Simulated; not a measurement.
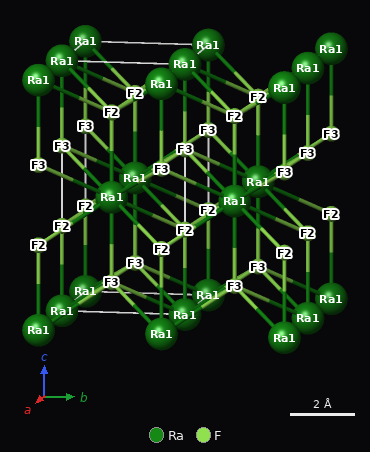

This is the input geometry for a relaxation of solid RaF2 (built on the MoSi2 type) (coarse preliminary run). A ball-and-stick model of the conventional cell (2 times the calculation's cell), repeated 2 × 2 × 1 with one cell outlined, seen from a free direction. Lengths and directions refer to the drawn axes.

Case: volume 20.452 Å^3/atom.

Theory: DFT PBEsol, scalar-relativistic, plane waves, PAW.

Input
```yaml
crystal:
  lattice:
    - [-1.9644457066, 1.9644457066, 3.9748737068]
    - [1.9644457066, -1.9644457066, 3.9748737068]
    - [1.9644457066, 1.9644457066, -3.9748737068]
  atoms:
    - { symbol: Ra, position: [0.0, 0.0, 0.0] }
    - { symbol: F, position: [0.3397313888, 0.3397313888, 0.0] }
    - { symbol: F, position: [0.6602686112, 0.6602686112, 0.0] }
basis:
  ecutwfc: 600
  ecutrho_ratio: 5
kpoints:
  mp_grid: { grid: [8, 8, 8] }
hamiltonian:
  xc: pbesol
scf:
  occupations: { method: gaussian, width: 0.05 }
output:
  forces: true
  stress: true
  eigenvalues: true
relax:
  f_tol: 0.04
  max_steps: 40
  cell: { stress_tol: 0.4, fix: [volume] }
```

> Where does the relaxation end?

After 2 accepted moves (3 points after the start) the energy has fallen by 0.7 meV per atom. The largest force component goes from 0.00074 to 0.0005 eV/Å. Pressure: −5.78 GPa at the start and −6.10 GPa at the end. At 1 point the geometry stayed and the basis and grid were re-selected for the new cell (energy shift of less than 0.05 meV per atom at most each time). The largest moves relative to the cell, 0.007 Å, are those of F2 and F3. F2 goes along +c. Ra stays in place. The drawn cell changes at constant volume: a = b 3.929 → 3.910 Å (−0.5 %), c 7.950 → 8.026 Å (+1.0 %). Among the contacts that change: Ra1–F2 2.701 → 2.733 Å, Ra1–F2 (another image) 3.056 → 3.047 Å. The space group stays I4/mmm (No. 139). The run took about 70 core-seconds on a shared host.

Step by step:

| step | E − E(0), meV/atom | largest force component, eV/Å | pressure, GPa | note |
| --- | --- | --- | --- | --- |
| 0 | 0.00 | 0.0007 | -5.78 |  |
| 1 | -0.52 | 0.0609 | -6.14 |  |
| 2 | -0.73 | 0.0006 | -6.10 |  |
| 3 | -0.73 | 0.0005 | -6.10 | same geometry, new basis |

Final geometry:

```
CELL_PARAMETERS angstrom
-1.95510 1.95510 4.01297
1.95510 -1.95510 4.01297
1.95510 1.95510 -4.01297
ATOMIC_POSITIONS crystal
Ra 0.00000 0.00000 0.00000
F 0.34056 0.34056 0.00000
F 0.65944 0.65944 0.00000
```

The end point in the same view:

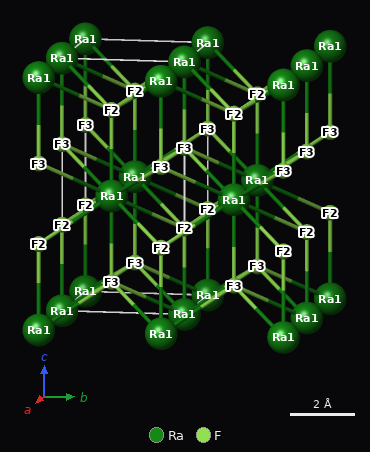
